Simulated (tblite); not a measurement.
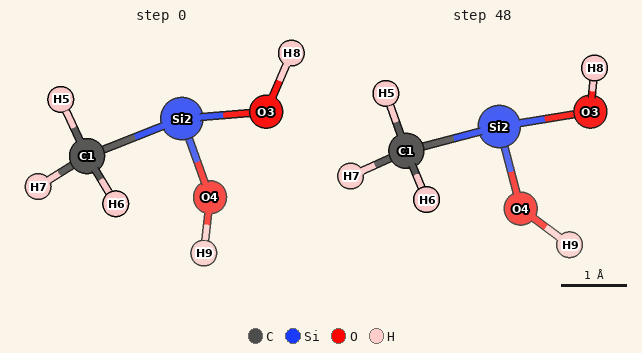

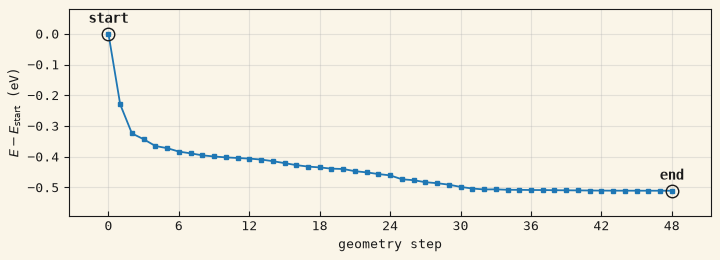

First and last geometry of a relaxation of CH5O2Si (multiplicity 2), with the history of the run. The picture is a ball-and-stick view, seen from a free direction.

Level of theory: GFN2-xTB geometry optimisation, gas phase in tblite. 

Question: Read the history and describe the run.

Answer: It converged. Over 48 geometry steps the energy falls by 0.511 eV. The atom that moves furthest after the best rigid fit is H9 (0.73 Å). By element the largest moves are H 0.73 Å, O 0.40 Å, Si 0.16 Å, C 0.10 Å. Among the contacts that change: Si2–O4 1.726 → 1.624 Å, Si2–O3 1.731 → 1.651 Å, O4–H9 1.006 → 0.958 Å, O3–H8 0.983 → 0.951 Å. Among the angles between lasting bonds that change: Si2–O4–H9 103.8° → 119.1°, Si2–O3–H8 111.6° → 120.8°, C1–Si2–O3 103.4° → 110.3°. Among other motions, groups turn about Si2–O3 by about 65°, Si2–O4 by about 60°.

The GFN2-xTB geometry optimisation behind this (9 atoms in its input) took 0.23 s on one thread of Intel Xeon at 2.7 GHz, with a peak memory of 0.18 GiB. The host was shared with other jobs.
